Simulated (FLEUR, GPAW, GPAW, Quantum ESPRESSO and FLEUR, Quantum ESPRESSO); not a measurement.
**Fe2O3 (Hematite) in 3 programs: moments and magnetic orders**

Aim: run the same typed orders of Fe2O3 (Hematite) in GPAW, Quantum ESPRESSO and FLEUR, with one cell, functional, mesh and smearing, and see how far moments and energies hang on the program.

Calculated with GPAW, Quantum ESPRESSO and FLEUR; PBE with U = 4.5 eV on Fe, collinear spins, no spin–orbit coupling, Fermi–Dirac smearing of 0.05 eV.

### 1. Starting point

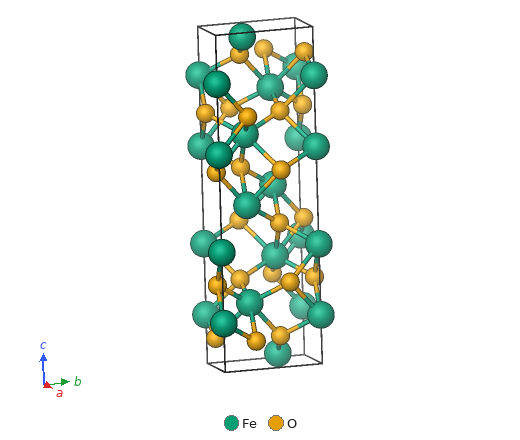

Start, viewed slightly off an axis; iron teal, oxygen orange. This picture shows the conventional cell, with its axes. Some periodic images of atoms are drawn too.

As a file:

```
Fe O
1.0
     2.51900    1.45435    4.59067
    -2.51900    1.45435    4.59067
     0.00000   -2.90869    4.59067
Fe O
4 6
Direct
  0.35530 0.35530 0.35530
  0.14470 0.14470 0.14470
  0.64470 0.64470 0.64470
  0.85530 0.85530 0.85530
  0.55590 0.94410 0.25000
  0.25000 0.55590 0.94410
  0.94410 0.25000 0.55590
  0.44410 0.05590 0.75000
  0.75000 0.44410 0.05590
  0.05590 0.75000 0.44410
```

### 2. GPAW (plane waves, PAW)

Plane waves with the program's own PAW setups, which fix its choice of frozen core and projectors.

order1.py reads:

```python
import json
import numpy as np
from ase import Atoms
from ase.parallel import paropen, parprint
from gpaw import GPAW

atoms = Atoms(['Fe', 'Fe', 'Fe', 'Fe', 'O', 'O', 'O', 'O', 'O', 'O'],
    cell=[[2.519, 1.45434533, 4.59066667],
         [-2.519, 1.45434533, 4.59066667],
         [0.0, -2.90869066, 4.59066667]],
    scaled_positions=[[0.3553, 0.3553, 0.3553],
         [0.1447, 0.1447, 0.1447],
         [0.6447, 0.6447, 0.6447],
         [0.8553, 0.8553, 0.8553],
         [0.5559, 0.9441, 0.25],
         [0.25, 0.5559, 0.9441],
         [0.9441, 0.25, 0.5559],
         [0.4441, 0.0559, 0.75],
         [0.75, 0.4441, 0.0559],
         [0.0559, 0.75, 0.4441]],
    pbc=True,
    magmoms=[4.0, 4.0, 4.0, 4.0, 0.0, 0.0, 0.0, 0.0, 0.0, 0.0])
atoms.calc = GPAW(mode={'name': 'pw', 'ecut': 700},
    xc='PBE',
    kpts={'size': (6, 6, 6), 'gamma': True},
    occupations={'name': 'fermi-dirac', 'width': 0.05},
    convergence={'density': 1e-05, 'energy': 1e-05},
    maxiter=200,
    setups={'Fe': ':d,4.5'},
    symmetry={'tolerance': 1e-4},
    txt='order1.txt')
e = atoms.get_potential_energy(force_consistent=True)
res = {'free_energy': e, 'energy_sigma0': atoms.get_potential_energy(), 'fermi_energy': atoms.calc.get_fermi_level()}
res['moments'] = atoms.get_magnetic_moments().tolist()
res['total'] = atoms.get_magnetic_moment()
parprint('site moments (muB):', np.round(res['moments'], 3))
parprint(f"total moment: {res['total']:.3f} muB")
parprint(f'free energy: {e:.6f} eV')
atoms.calc.write('order1.gpw')
with paropen('results.json', 'w') as f:
    json.dump(res, f)
```

Run with:

```console
> OMP_NUM_THREADS=1 mpirun -n 4 gpaw python order1.py > order1.log
```

Numbers of over 12 decimals in the logs are rounded to 6 here.

The log of the run:

```text
site moments (muB): [4.276 4.276 4.276 4.276 0.268 0.268 0.268 0.268 0.268 0.268]
total moment: 20.000 muB
free energy: -74.705088 eV

--- order1.txt ---
Input parameters:
  mode=PW(ecut=700),
  convergence={'density': 1e-05, 'energy': 1e-05},
  kpts=MonkhorstPack(size=(6, 6, 6), gamma=True),
  maxiter=200,
  occupations=Occupations(name='fermi-dirac', width=0.05),
  setups={'Fe': ':d,4.5'},
  symmetry=Symmetry(tolerance=0.0001),
  xc=XC(name='PBE')

Diagonalizing LCAO Hamiltonian
Converting LCAO to pw mode

            Fe

          O Fe
                O
         O
               O
        O
            FeO

            Fe

Atoms  # Å, Bohr magnetons
|   | symbol |         x |         y |         z |    initial magnetic moments |
|---|--------|-----------|-----------|-----------|-----------------------------|
| 0 |     Fe |  0.000000 |  0.000000 |  4.893192 | ( 0.0000,  0.0000,  4.0000) |
| 1 |     Fe |  0.000000 |  0.000000 |  1.992808 | ( 0.0000,  0.0000,  4.0000) |
| 2 |     Fe | -0.000000 | -0.000000 |  8.878808 | ( 0.0000,  0.0000,  4.0000) |
| 3 |     Fe | -0.000000 | -0.000000 | 11.779192 | ( 0.0000,  0.0000,  4.0000) |
| 4 |      O | -0.977876 |  1.454345 |  8.033667 | ( 0.0000,  0.0000,  0.0000) |
| 5 |      O | -0.770562 | -1.574038 |  8.033667 | ( 0.0000,  0.0000,  0.0000) |
| 6 |      O |  1.748438 |  0.119693 |  8.033667 | ( 0.0000,  0.0000,  0.0000) |
| 7 |      O |  0.977876 | -1.454345 |  5.738333 | ( 0.0000,  0.0000,  0.0000) |
| 8 |      O |  0.770562 |  1.574038 |  5.738333 | ( 0.0000,  0.0000,  0.0000) |
| 9 |      O | -1.748438 | -0.119693 |  5.738333 | ( 0.0000,  0.0000,  0.0000) |

[...]
Free energy:     -74.705088
  Extrapolated:    -74.705088

dipole moment: (0.000000, 0.000000, -0.000262)  # |e|*Ang

Total magnetic moment: (0.000000, 0.000000, 19.999972)

Local magnetic moments
|        x |        y |        z |
|----------|----------|----------|
| 0.000000 | 0.000000 | 4.276337 |  # Fe   0
| 0.000000 | 0.000000 | 4.276331 |  # Fe   1
| 0.000000 | 0.000000 | 4.276337 |  # Fe   2
| 0.000000 | 0.000000 | 4.276331 |  # Fe   3
| 0.000000 | 0.000000 | 0.268010 |  # O    4
| 0.000000 | 0.000000 | 0.268010 |  # O    5
| 0.000000 | 0.000000 | 0.268010 |  # O    6
| 0.000000 | 0.000000 | 0.268010 |  # O    7
| 0.000000 | 0.000000 | 0.268010 |  # O    8
| 0.000000 | 0.000000 | 0.268010 |  # O    9

Fermi level: 7.274
Eigenvalues  # (at kpt = [0.000, 0.000, 0.000])
| band index |      eig [eV] | occ [0-1] |      eig [eV] | occ [0-1] |
|------------|---------------|-----------|---------------|-----------|
|          0 |       -12.638 |     1.000 |       -12.016 |     1.000 |
|        ... |               |           |               |           |
|         26 |         1.384 |     1.000 |         8.396 |     0.000 |
|         27 |         1.501 |     1.000 |         8.732 |     0.000 |
|         28 |         1.974 |     1.000 |         8.735 |     0.000 |
|         29 |         1.974 |     1.000 |         8.890 |     0.000 |
[...]
|         39 |         5.625 |     1.000 |         9.897 |     0.000 |
|         40 |         6.015 |     1.000 |        10.623 |     0.000 |
|         41 |         6.015 |     1.000 |        10.624 |     0.000 |
|        ... |               |           |               |           |
|         54 |        19.328 |     0.000 |        20.645 |     0.000 |

Gap: 1.437 eV
Transition (v -> c):
  (s=0, k=0, n=43, [0.00, 0.00, 0.00]) -> (s=1, k=10, n=24, [0.33, 0.00, -0.33])
Direct/indirect transitions are different
Direct gap: 1.686 eV
Transition at: (s=0->1, k=10, n=43, [0.33, 0.00, -0.33])

[key lines of the parts left out:]
Converged in 12 steps
```

Hardware: 4 MPI ranks of AMD EPYC (Zen 3), shared host.

Spin moment in the augmentation sphere by atom:

| atom | spin moment in the augmentation sphere (μB) |
| --- | --- |
| Fe1 | 4.28 |
| Fe2 | 4.28 |
| Fe3 | 4.28 |
| Fe4 | 4.28 |
| O5 | 0.27 |
| O6 | 0.27 |
| O7 | 0.27 |
| O8 | 0.27 |
| O9 | 0.27 |
| O10 | 0.27 |

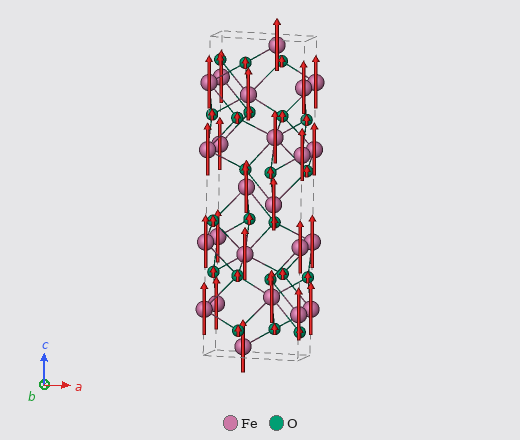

Spin moment in the augmentation sphere as arrows, the longest 4.28 μB. Up and down stand for the sign. Arrows give size and sign along the axis of quantisation, drawn up and down the page. Each arrow also spans its atom, so small moments look longer than they are. Some periodic images of atoms are drawn too.

The run ends ferromagnetic, with a net moment of 20.0 μB a cell.

### 3. Parallel start in Quantum ESPRESSO

Plane waves with published pseudopotentials, named in the input.

pw.in reads:

```
&CONTROL
  calculation = 'scf'
  prefix = 'pwscf'
  outdir = './tmp'
  pseudo_dir = './pseudo'
  disk_io = 'nowf'
/
&SYSTEM
  ibrav = 0
  celldm(1) = 8
  nat = 10
  ntyp = 2
  ecutwfc = 40
  ecutrho = 280
  nbnd = 72
  occupations = 'smearing'
  smearing = 'fd'
  degauss = 0.00367493
  nspin = 2
  starting_magnetization(1) = 0.25
  starting_magnetization(2) = 0
/
&ELECTRONS
  conv_thr = 2d-08
  electron_maxstep = 150
  mixing_beta = 0.3
/
ATOMIC_SPECIES
Fe     55.8450 fe_pbe_v1.5.uspp.F.UPF
O      15.9990 o_pbe_v1.2.uspp.F.UPF
CELL_PARAMETERS alat
   0.5950275134915    0.3435392950923    1.0843878411890
  -0.5950275134915    0.3435392950923    1.0843878411890
   0.0000000000000   -0.6870785901845    1.0843878411890
ATOMIC_POSITIONS crystal
Fe      0.3553000000    0.3553000000    0.3553000000
Fe      0.1447000000    0.1447000000    0.1447000000
Fe      0.6447000000    0.6447000000    0.6447000000
Fe      0.8553000000    0.8553000000    0.8553000000
O       0.5559000000    0.9441000000    0.2500000000
O       0.2500000000    0.5559000000    0.9441000000
O       0.9441000000    0.2500000000    0.5559000000
O       0.4441000000    0.0559000000    0.7500000000
O       0.7500000000    0.4441000000    0.0559000000
O       0.0559000000    0.7500000000    0.4441000000
K_POINTS automatic
6 6 6 0 0 0
HUBBARD {ortho-atomic}
U Fe-3d 4.5000
```

Run with:

```console
> OMP_NUM_THREADS=1 mpirun -n 4 pw.x -nk 4 -in pw.in > pw.out
```

The log of the run:

```text
Program PWSCF v.7.5 starts
     [... lines left out ...]
     number of atoms/cell      =           10
     [... lines left out ...]
     number of electrons       =       100.00
     number of Kohn-Sham states=           72
     kinetic-energy cutoff     =      40.0000  Ry
     charge density cutoff     =     280.0000  Ry
     scf convergence threshold =      2.0E-08
     [... lines left out ...]
     12 Sym. Ops., with inversion, found ( 6 have fractional translation)
     [... lines left out ...]
     number of k points=    32  Fermi-Dirac smearing, width (Ry)=  0.0037
     [... lines left out ...]
     iteration # 12     ecut=    40.00 Ry     beta= 0.30
     [... lines left out ...]
     Magnetic moment per site  (integrated on atomic sphere of radius R)
     atom   1 (R=0.190)  charge= 12.8531  magn=  3.9690
     atom   2 (R=0.190)  charge= 12.8531  magn=  3.9690
     atom   3 (R=0.190)  charge= 12.8531  magn=  3.9690
     atom   4 (R=0.190)  charge= 12.8531  magn=  3.9690
     atom   5 (R=0.190)  charge=  5.4203  magn=  0.3775
     atom   6 (R=0.190)  charge=  5.4203  magn=  0.3775
     atom   7 (R=0.190)  charge=  5.4203  magn=  0.3775
     atom   8 (R=0.190)  charge=  5.4203  magn=  0.3775
     atom   9 (R=0.190)  charge=  5.4203  magn=  0.3775
     atom  10 (R=0.190)  charge=  5.4203  magn=  0.3775
     [... lines left out ...]
     Tr[ns(  1)] (up, down, total) =   4.98398  0.67987  5.66386
     [... lines left out ...]
     Tr[ns(  2)] (up, down, total) =   4.98398  0.67987  5.66386
     [... lines left out ...]
     Tr[ns(  3)] (up, down, total) =   4.98398  0.67987  5.66386
     [... lines left out ...]
     Tr[ns(  4)] (up, down, total) =   4.98398  0.67987  5.66386
     [... lines left out ...]
     the Fermi energy is    11.6857 ev
!    total energy              =   -1194.66532038 Ry
     estimated scf accuracy    <          8.8E-10 Ry
     smearing contrib. (-TS)   =      -0.00000005 Ry
     [... lines left out ...]
     total magnetization       =    20.00 Bohr mag/cell
     absolute magnetization    =    20.00 Bohr mag/cell
     convergence has been achieved in  12 iterations
   JOB DONE.
```

Elapsed: 88 s, on 4 MPI ranks of Intel Xeon Platinum 8488C (Sapphire Rapids), shared host; peak memory 0.82 GiB; 5.8 min of CPU time.

The run ends ferromagnetic, with a net moment of 20 μB a cell, as in GPAW.

(Continued in part 2 of 2.)

[Logs and program files are shortened in this print: banners, set-up blocks, solver, clock and traceback lines can be left out without a mark of their own.]

[Logs are printed without paths, hosts, clocks, repeated set-up lines and the standing remarks that a program may print on its own settings, such as how far it seeks lower states.]

[Hosts, paths, dates, database ids (printed as entryN), source tags and the programs' standing remarks are cut or masked in the printed files.]

[Where a cell is said to come from a database of computed structures, the database is the Materials Project.]
